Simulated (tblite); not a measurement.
C₃H₁₁NO₂Si₂: geometry relaxation (part 1 of 2)

C₃H₁₁NO₂Si₂, SMILES C=C[Si@H](O)N[Si@H](C)O, computed with GFN2-xTB geometry optimisation, gas phase (tblite 0.8.0).

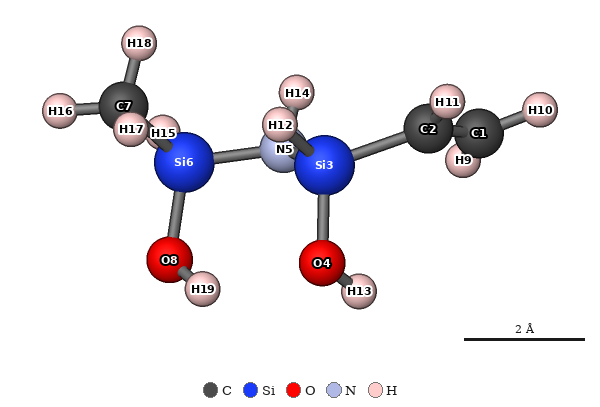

**Figure 1.** The starting structure (ball-and-stick view, seen at a tilt; atoms are numbered from 1 in the order of the input).

### The input
```
{"job": {"xc": "GFN2-xTB", "basis": "xTB", "kind": "relax"}, "charge": 0, "multiplicity": 1}
C     -3.261700     0.470200     0.174200
C     -2.347800     0.591300    -0.795700
Si    -0.634900    -0.088600    -0.753500
O     -0.640000    -1.702300    -1.066500
N     -0.042900     0.051100     0.809700
Si     1.599100    -0.244900     0.974200
C      2.726300     0.735600    -0.110500
O      1.787800    -1.876800     0.861800
H     -3.073900    -0.054600     1.109700
H     -4.260000     0.911400     0.053400
H     -2.586100     1.118900    -1.700900
H      0.202000     0.637300    -1.716000
H     -1.310100    -2.195200    -0.536500
H     -0.246500     0.978400     1.155600
H      1.887700     0.142200     2.375300
H      3.766700     0.600900     0.207900
H      2.656500     0.433500    -1.152900
H      2.503500     1.797700    -0.051900
H      1.264400    -2.296700     0.155100
```

The first line tells a small driver script what to run in tblite; the rest is the geometry in Å.

Hardware: 1 CPU thread, shared host.

Launched with:
```bash
OMP_NUM_THREADS=1 python <driver script> task.json out
```

### The program's output
```
step      E/eV     max force
  0    -724.43556    3.130
  1    -724.63108    1.238
  2    -724.67466    0.539
  3    -724.71107    0.688
  4    -724.77472    0.534
  5    -724.81226    0.470
  6    -724.84204    0.405
  7    -724.86630    0.418
  8    -724.89078    0.454
  9    -724.91205    0.340
 10    -724.92478    0.215
 11    -724.93036    0.164
 12    -724.93440    0.164
 13    -724.93783    0.142
 14    -724.94019    0.137
 15    -724.94214    0.102
 16    -724.94386    0.126
 17    -724.94544    0.101
 18    -724.94685    0.107
 19    -724.94824    0.112
 20    -724.94978    0.112
 21    -724.95129    0.091
 22    -724.95247    0.078
 23    -724.95343    0.098
 24    -724.95455    0.141
 25    -724.95632    0.161
 26    -724.95893    0.156
 27    -724.96192    0.153
 28    -724.96443    0.114
 29    -724.96641    0.098
 30    -724.96844    0.113
 31    -724.97099    0.158
 32    -724.97429    0.167
 33    -724.97806    0.132
 34    -724.98167    0.155
 35    -724.98470    0.130
 36    -724.98668    0.124
 37    -724.98790    0.089
 38    -724.98900    0.078
 39    -724.99015    0.085
 40    -724.99143    0.108
 41    -724.99311    0.112
 42    -724.99480    0.112
 43    -724.99711    0.111
 44    -724.99956    0.127
 45    -725.00152    0.085
 46    -725.00270    0.087
 47    -725.00373    0.101
 48    -725.00496    0.135
 49    -725.00791    0.152
 50    -725.00972    0.114
 51    -725.01153    0.098
 52    -725.01268    0.088
 53    -725.01382    0.079
 54    -725.01510    0.094
 55    -725.01650    0.092
 56    -725.01754    0.084
 57    -725.01797    0.143
 58    -725.01882    0.068
 59    -725.01955    0.060
 60    -725.02059    0.094
 61    -725.02128    0.075
 62    -725.02174    0.049
 63    -725.02208    0.047
 64    -725.02262    0.054
 65    -725.02331    0.071
 66    -725.02409    0.078
 67    -725.02477    0.068
 68    -725.02538    0.076
 69    -725.02606    0.061
 70    -725.02719    0.075
 71    -725.02869    0.077
 72    -725.02969    0.088
 73    -725.03043    0.074
 74    -725.03098    0.073
 75    -725.03145    0.108
 76    -725.03202    0.048
 77    -725.03268    0.046
 78    -725.03300    0.062
 79    -725.03333    0.044
 80    -725.03374    0.045
 81    -725.03436    0.055
 82    -725.03504    0.052
 83    -725.03572    0.057
 84    -725.03638    0.050
 85    -725.03702    0.055
 86    -725.03760    0.076
 87    -725.03799    0.055
 88    -725.03832    0.040
 89    -725.03832    0.040
 90    -725.03848    0.040
 91    -725.03878    0.043
 92    -725.03903    0.044
 93    -725.03923    0.038
 94    -725.03937    0.031
 95    -725.03951    0.027
 96    -725.03967    0.035
 97    -725.03980    0.028
 98    -725.03988    0.017
 99    -725.03995    0.021
100    -725.04002    0.025
101    -725.04009    0.022
102    -725.04016    0.020
103    -725.04022    0.019
104    -725.04029    0.032
105    -725.04037    0.035
106    -725.04044    0.023
107    -725.04051    0.020
108    -725.04059    0.025
109    -725.04071    0.040
110    -725.04086    0.044
111    -725.04099    0.028
112    -725.04110    0.025
113    -725.04121    0.028
114    -725.04134    0.039
115    -725.04147    0.032
116    -725.04158    0.028
117    -725.04168    0.028
118    -725.04180    0.036
119    -725.04197    0.050
120    -725.04220    0.050
121    -725.04246    0.040
122    -725.04274    0.041
123    -725.04302    0.047
124    -725.04328    0.046
125    -725.04351    0.038
126    -725.04372    0.031
127    -725.04391    0.041
128    -725.04410    0.041
129    -725.04430    0.041
130    -725.04453    0.045
131    -725.04483    0.043
132    -725.04520    0.059
133    -725.04553    0.045
134    -725.04573    0.026
135    -725.04586    0.026
136    -725.04598    0.033
137    -725.04616    0.042
138    -725.04637    0.033
139    -725.04656    0.053
140    -725.04676    0.034
141    -725.04697    0.031
142    -725.04710    0.036
143    -725.04737    0.040
144    -725.04760    0.040
145    -725.04786    0.038
146    -725.04810    0.029
147    -725.04838    0.038
148    -725.04872    0.041
149    -725.04910    0.051
150    -725.04936    0.040
151    -725.04949    0.046
152    -725.04969    0.027
153    -725.04978    0.021
154    -725.04987    0.022
155    -725.04999    0.029
156    -725.05008    0.028
157    -725.05017    0.022
158    -725.05027    0.027
159    -725.05043    0.030
160    -725.05064    0.025
161    -725.05082    0.028
162    -725.05096    0.029
163    -725.05109    0.027
164    -725.05122    0.023
165    -725.05137    0.043
166    -725.05157    0.038
167    -725.05184    0.028
168    -725.05215    0.033
169    -725.05239    0.038
170    -725.05259    0.029
171    -725.05276    0.049
172    -725.05290    0.037
173    -725.05311    0.022
174    -725.05336    0.030
175    -725.05348    0.037
176    -725.05370    0.043
177    -725.05400    0.032
178    -725.05427    0.028
179    -725.05445    0.030
180    -725.05460    0.029
181    -725.05476    0.034
182    -725.05496    0.036
183    -725.05523    0.038
184    -725.05542    0.032
185    -725.05557    0.024
186    -725.05570    0.026
187    -725.05586    0.027
188    -725.05602    0.029
189    -725.05615    0.037
190    -725.05629    0.027
191    -725.05645    0.026
192    -725.05654    0.027
193    -725.05670    0.025
194    -725.05691    0.036
195    -725.05718    0.049
196    -725.05749    0.054
197    -725.05779    0.050
198    -725.05787    0.096
199    -725.05829    0.039
200    -725.05855    0.040
201    -725.05895    0.028
202    -725.05914    0.041
203    -725.05932    0.031
204    -725.05965    0.036
205    -725.06008    0.042
206    -725.06049    0.043
207    -725.06081    0.033
208    -725.06103    0.036
209    -725.06112    0.064
210    -725.06133    0.037
211    -725.06146    0.023
212    -725.06163    0.018
213    -725.06168    0.017
214    -725.06179    0.022
215    -725.06185    0.023
216    -725.06193    0.021
217    -725.06198    0.015
218    -725.06203    0.013
219    -725.06206    0.011
220    -725.06209    0.016
221    -725.06212    0.014
222    -725.06215    0.012
223    -725.06218    0.011
224    -725.06220    0.010
225    -725.06222    0.010
226    -725.06224    0.009
227    -725.06226    0.009
228    -725.06229    0.013
229    -725.06231    0.019
230    -725.06234    0.022
231    -725.06237    0.018
232    -725.06240    0.010
233    -725.06241    0.008
234    -725.06242    0.012
235    -725.06243    0.011
236    -725.06245    0.010
237    -725.06247    0.009
238    -725.06248    0.010
239    -725.06250    0.013
240    -725.06252    0.011
241    -725.06254    0.009
242    -725.06254    0.007
243    -725.06255    0.005
244    -725.06256    0.005
245    -725.06256    0.005
246    -725.06256    0.004
```

### Trajectory as extended XYZ (Å, eV, eV/Å), 12 frames, from step=0 to step=246
```
19
Properties=species:S:1:pos:R:3:forces:R:3 step=0 energy=-724.43556
C    -3.2617    0.4702    0.1742    0.0070   0.3120  -0.6920
C    -2.3478    0.5913   -0.7957   -1.1050   0.0680   0.8010
Si   -0.6349   -0.0886   -0.7535   -0.2440  -0.6520  -1.5710
O    -0.6400   -1.7023   -1.0665   -0.7390  -0.4740   0.5070
N    -0.0429    0.0511    0.8097   -1.2010   1.4060   1.1220
Si    1.5991   -0.2449    0.9742    1.8440  -1.6880   1.8840
C     2.7263    0.7356   -0.1105    0.9420   0.4060  -0.6050
O     1.7878   -1.8768    0.8618   -0.3700   0.3620  -0.6660
H    -3.0739   -0.0546    1.1097    0.0270   0.2150  -0.3900
H    -4.2600    0.9114    0.0534    0.4520  -0.2810   0.1870
H    -2.5861    1.1189   -1.7009   -0.3560   0.1550  -0.0770
H     0.2020    0.6373   -1.7160   -0.1210  -0.3220  -0.2320
H    -1.3101   -2.1952   -0.5365    0.9020   0.5160  -0.7370
H    -0.2465    0.9784    1.1556   -0.2410  -0.1700   0.3300
H     1.8877    0.1422    2.3753   -0.0450  -0.2450  -0.1840
H     3.7667    0.6009    0.2079   -0.2830   0.0780  -0.1810
H     2.6565    0.4335   -1.1529    0.0900   0.0690  -0.0060
H     2.5035    1.7977   -0.0519    0.0480  -0.0210  -0.0530
H     1.2644   -2.2967    0.1551    0.3930   0.2680   0.5640
19
Properties=species:S:1:pos:R:3:forces:R:3 step=22 energy=-724.95247
C    -3.3160    0.4977    0.1654   -0.0220  -0.0010   0.0160
C    -2.4311    0.6264   -0.8074    0.0130   0.0140  -0.0050
Si   -0.6859   -0.0746   -0.7976    0.0510  -0.0130  -0.0140
O    -0.6189   -1.6877   -1.0768   -0.0320  -0.0230   0.0060
N     0.0243    0.2222    0.7477   -0.0260   0.0490   0.0130
Si    1.6752   -0.2309    1.0958   -0.0060  -0.0070  -0.0530
C     2.8138    0.7457   -0.0751    0.0330  -0.0190   0.0130
O     1.7940   -1.8350    0.8624    0.0220   0.0070  -0.0290
H    -3.0765   -0.0094    1.0855    0.0160  -0.0470   0.0310
H    -4.3182    0.8914    0.0980   -0.0450   0.0430   0.0140
H    -2.7248    1.1612   -1.7000   -0.0460  -0.0150  -0.0340
H     0.0749    0.3997   -1.9521   -0.0050   0.0060   0.0000
H    -1.2218   -2.2627   -0.6120    0.0190  -0.0250   0.0130
H    -0.3386    0.9963    1.2742   -0.0090   0.0400  -0.0210
H     1.9199   -0.0454    2.5212   -0.0200   0.0190  -0.0280
H     3.8613    0.6229    0.1810    0.0080  -0.0070  -0.0070
H     2.6799    0.3988   -1.0978    0.0360  -0.0060   0.0370
H     2.5961    1.8104   -0.0701    0.0010  -0.0450   0.0640
H     1.2826   -2.2178    0.1504    0.0130   0.0290  -0.0140
19
Properties=species:S:1:pos:R:3:forces:R:3 step=44 energy=-724.99956
C    -3.3653    0.4802    0.2551    0.0230  -0.0380  -0.0130
C    -2.5592    0.5564   -0.7925   -0.0700   0.0060   0.0260
Si   -0.7977   -0.1182   -0.8893   -0.1230   0.0040   0.0300
O    -0.6773   -1.7420   -1.0424   -0.0030  -0.0290  -0.0140
N     0.0241    0.3628    0.5519    0.0760   0.0160  -0.0130
Si    1.6182   -0.1845    1.0078    0.0650  -0.0070   0.0240
C     2.9981    0.7388    0.0725   -0.0290  -0.0150   0.0250
O     1.7107   -1.7759    0.6948    0.0050  -0.0180  -0.0090
H    -3.0610   -0.0141    1.1658   -0.0230   0.0640  -0.0070
H    -4.3631    0.9014    0.2510    0.0790  -0.0730   0.0330
H    -2.9421    1.0567   -1.6739    0.0800  -0.0110  -0.0220
H    -0.1502    0.2592   -2.1388    0.0480   0.0420  -0.0930
H    -1.0740   -2.3277   -0.4024   -0.0200   0.0420   0.0360
H    -0.2582    1.2385    0.9553   -0.0200   0.0150  -0.0180
H     1.6998   -0.0942    2.4653    0.0150   0.0090  -0.0620
H     3.9724    0.4411    0.4509   -0.0250   0.0370   0.0020
H     2.9817    0.5035   -0.9903   -0.0420   0.0070   0.0390
H     2.9212    1.8180    0.1675   -0.0020  -0.0360   0.0330
H     1.3122   -2.0906   -0.1156   -0.0350  -0.0130   0.0030
19
Properties=species:S:1:pos:R:3:forces:R:3 step=67 energy=-725.02477
C    -3.3315    0.4405    0.3132    0.0340  -0.0250  -0.0320
C    -2.6162    0.5027   -0.7985    0.0170   0.0580   0.0320
Si   -0.8432   -0.1159   -0.9843    0.0100  -0.0250   0.0130
O    -0.7508   -1.7525   -0.9704    0.0040  -0.0420   0.0350
N     0.0990    0.4593    0.3456   -0.0020   0.0330  -0.0110
Si    1.6078   -0.2002    0.9333   -0.0120   0.0040   0.0040
C     3.0847    0.7471    0.2112    0.0000   0.0150   0.0020
O     1.6743   -1.7721    0.5344   -0.0220   0.0150  -0.0400
H    -2.9166    0.0379    1.2234   -0.0050  -0.0040   0.0340
H    -4.3552    0.7805    0.3734    0.0140   0.0140  -0.0010
H    -3.0784    0.9252   -1.6806   -0.0190  -0.0120  -0.0220
H    -0.3013    0.1469   -2.3177    0.0000   0.0060   0.0290
H    -1.0769   -2.2131   -0.1995   -0.0150  -0.0150  -0.0500
H    -0.0860    1.4014    0.6448   -0.0200  -0.0110  -0.0270
H     1.5526   -0.1586    2.3947    0.0050  -0.0110   0.0020
H     4.0195    0.3566    0.6021   -0.0140   0.0230  -0.0060
H     3.1222    0.6667   -0.8726   -0.0070  -0.0010   0.0160
H     3.0361    1.8024    0.4602    0.0390   0.0100   0.0050
H     1.1500   -2.0455   -0.2203   -0.0080  -0.0320   0.0180
```

The GFN2-xTB geometry optimisation behind this (19 atoms in its input) took 3.4 s of wall time on one thread of Arm Neoverse N1. The machine was shared, so the time is rough.
